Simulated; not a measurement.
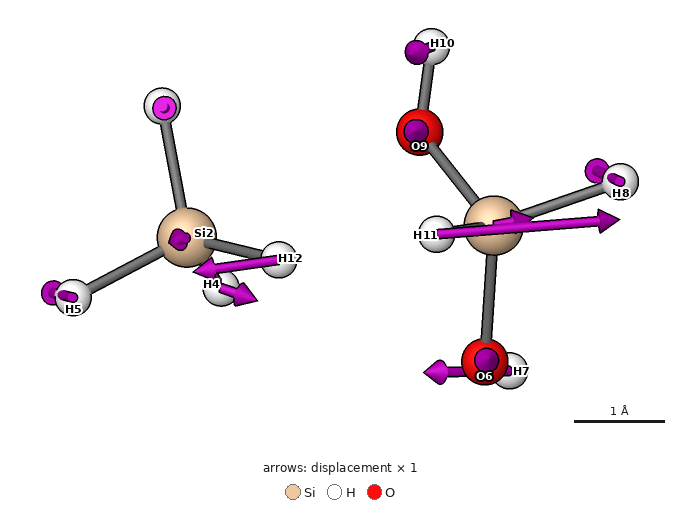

This is a relaxation of Si₂H₈O₂. The starting structure is drawn; purple arrows show the displacements, at their true length. The two geometries are superimposed by the best rigid fit.

The picture is a ball-and-stick view, seen face on.

The run was meant to prepare an end point of a later path (reaction) calculation, from a guessed geometry; whether the relaxed structure still is that end point isn't judged here.

These are results of RKS B3LYP-D4/def2-SVP, not measurements.

Input file:
```yaml
crystal:
  periodic: [false, false, false]
  atoms:
    - { symbol: Si, position_ang: [0.13854, 0.235073, -0.527836] }
    - { symbol: Si, position_ang: [0.272633, 0.135215, 2.900613] }
    - { symbol: H, position_ang: [-1.158554, -0.195825, 3.171991] }
    - { symbol: H, position_ang: [1.048042, -1.09382, 2.583873] }
    - { symbol: H, position_ang: [0.845057, 0.733688, 4.148591] }
    - { symbol: O, position_ang: [1.740915, -0.160042, -0.390379] }
    - { symbol: H, position_ang: [1.994374, -1.061138, -0.622369] }
    - { symbol: H, position_ang: [-0.34395, 0.200167, -1.944239] }
    - { symbol: O, position_ang: [-0.7332, -0.899632, 0.337972] }
    - { symbol: H, position_ang: [-1.685418, -0.967968, 0.199542] }
    - { symbol: H, position_ang: [0.010108, 1.5793, 0.045622] }
    - { symbol: H, position_ang: [0.363451, 1.139083, 1.830419] }
basis:
  gaussian: { orbitals: def2-SVP }
hamiltonian:
  xc: b3lyp
  dispersion: d4
relax:
  f_tol: 0.03
  max_steps: 50
```

Run as
```bash
dft run input.yaml --threads 2 --pin off --max-ram 3072MiB --backend cpu --events-out ev --progress --plain --runs-dir out
```

Question: Which element moves most?

Answer: Hydrogen: up to 2.08 Å, against 1.27 Å for oxygen.

Question: Describe the change and its energy.

Answer: H11 moves most after the best rigid fit: 2.08 Å. By element the largest moves are H 2.08 Å, O 1.27 Å, Si 0.47 Å. Among the contacts that change: Si1–Si2 3.433 → 4.120 Å, Si1–H11 1.467 → 1.482 Å, Si2–H3 1.494 → 1.488 Å, Si2–H5 1.498 → 1.493 Å. Among other motions, groups turn about Si1–O9 by about 30°. After 34 accepted moves (37 points after the start) the energy has fallen by 0.253 eV. Largest force component: 0.64 eV/Å at the start, 0.02 eV/Å at the end. The line search rejected the trial steps at points 5, 6, 15 of the run, counted from 0. The forces were under the threshold at step 29 (counted from 0), but the run went on from there. The run took 80 s on 2 threads of Arm Neoverse V2, on a shared host, peak memory 0.22 GiB.
